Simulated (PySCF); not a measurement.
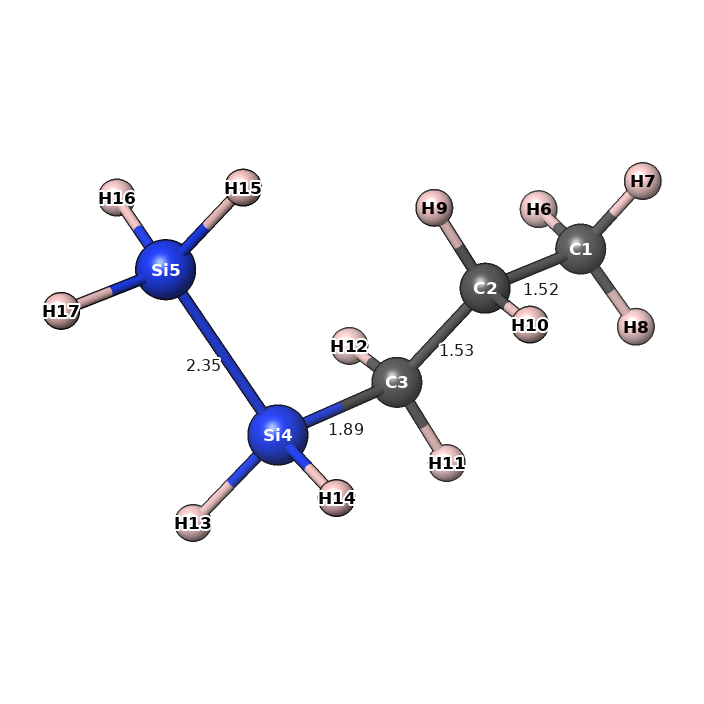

Bond lengths are marked in Å; every bond is drawn as one stick. Computed geometry: PBE0-D3(BJ)/def2-SVP optimisation. No frequency run is at hand to confirm it as a minimum.

Assign a bond order to each marked bond.

Answer. C1–C2 single; C2–C3 single; C3–Si4 single; Si4–Si5 single.

Give the structure as SMILES.

Answer. CCC[SiH2][SiH3]

Cost: the PBE0-D3(BJ)/def2-SVP geometry optimisation behind this (17 atoms in its input) took 3.4 min on one thread of Intel Xeon at 2.5 GHz, with a peak memory of 0.55 GiB. The host was shared, so the time is rough.
